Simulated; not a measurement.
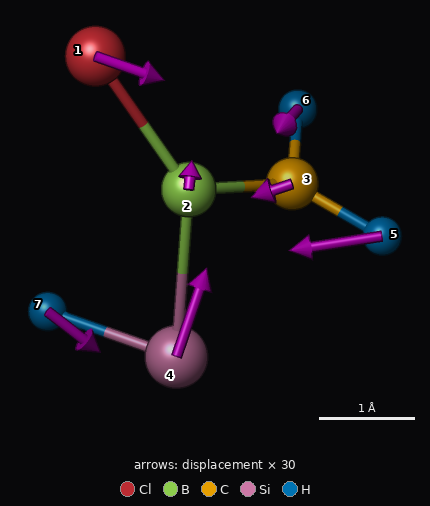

This is a relaxation of CH3BClSi (charge −1). The starting structure is drawn; purple arrows show the displacements, 30 times their true length. The two geometries are superimposed by the best rigid fit.

A ball-and-stick model, seen at a tilt.



Method: RKS PBE0-D4/def2-TZVPD.

The input:
```yaml
crystal:
  periodic: [false, false, false]
  atoms:
    - {symbol: Cl, position_ang: [-2.241610, -0.778351, 0.617837]}
    - {symbol: B, position_ang: [-0.594601, -0.557838, -0.154033]}
    - {symbol: C, position_ang: [0.695618, -0.245140, 0.546915]}
    - {symbol: Si, position_ang: [0.389611, 0.444265, -1.520107]}
    - {symbol: H, position_ang: [1.641540, -0.754553, 0.301433]}
    - {symbol: H, position_ang: [0.750864, 0.295236, 1.515188]}
    - {symbol: H, position_ang: [-0.641421, 1.596380, -1.307232]}
basis:
  gaussian: {orbitals: def2-TZVPD}
total_charge: -1
hamiltonian: {xc: pbe0, dispersion: d4}
relax: {f_tol: 0.005, max_steps: 200}
```

Run as
```bash
dft run in.yaml --threads 2 --pin off --events-out ev --progress --plain --max-ram 4352MiB
```

> Describe the change and its energy.

The largest moves after the best rigid fit, 0.033 Å, are those of Si4 and H5. By element the largest moves are H 0.033 Å, Si 0.033 Å, Cl 0.027 Å, C 0.016 Å, B 0.011 Å. Near-neighbour distances that change, for instance: Cl1–B2 1.832 → 1.803 Å, B2–Si4 1.959 → 1.939 Å, Si4–H7 1.561 → 1.543 Å, C3–H6 1.110 → 1.094 Å. After 7 geometry steps the energy has fallen by 0.62 kcal/mol. Largest force component: 0.45 eV/Å at the start, 0.0029 eV/Å at the end.

Time and hardware: the PBE0-D4/def2-TZVPD run behind this (7 atoms in its input) needed 63 s of wall time on 2 threads of Intel Xeon Platinum 8259CL. The host was shared, and the program was a development build.
